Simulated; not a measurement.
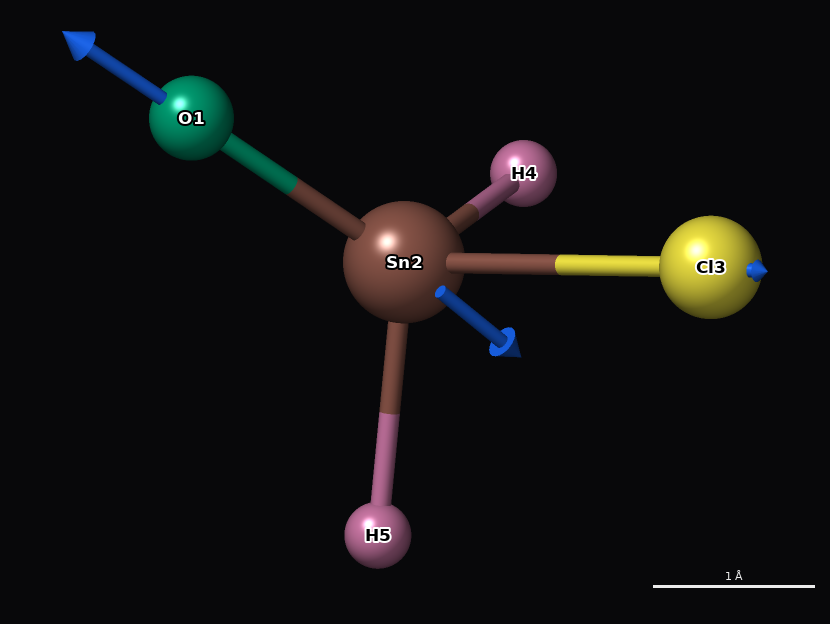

Arrows show the forces on the atoms, 0.2 Å of arrow for 1 eV/Å; forces under a tenth of the largest aren't drawn. The species has charge −1 and is a spin singlet. Level of theory: r2SCAN-D4/def2-TZVPPD.

### Along which bond is the force strongest?

O1–Sn2, now 1.764 Å: the forces push its atoms apart, so a first step downhill lengthens it.

List the force components in the frame of the picture (x right, y up, z towards the viewer), in eV/Å.

| atom | Fx | Fy | Fz |
| --- | --- | --- | --- |
| O1 | −3.14 | 2.11 | 1.67 |
| Sn2 | 2.54 | −2.06 | −2.08 |
| Cl3 | 0.56 | −0.04 | 0.35 |
| H4 | 0.07 | 0.14 | −0.04 |
| H5 | −0.03 | −0.15 | 0.09 |

Cost: the r2SCAN-D4/def2-TZVPPD run behind this (5 atoms in its input) needed 3 s of wall time on 4 threads (processor not recorded). The program was a development build.
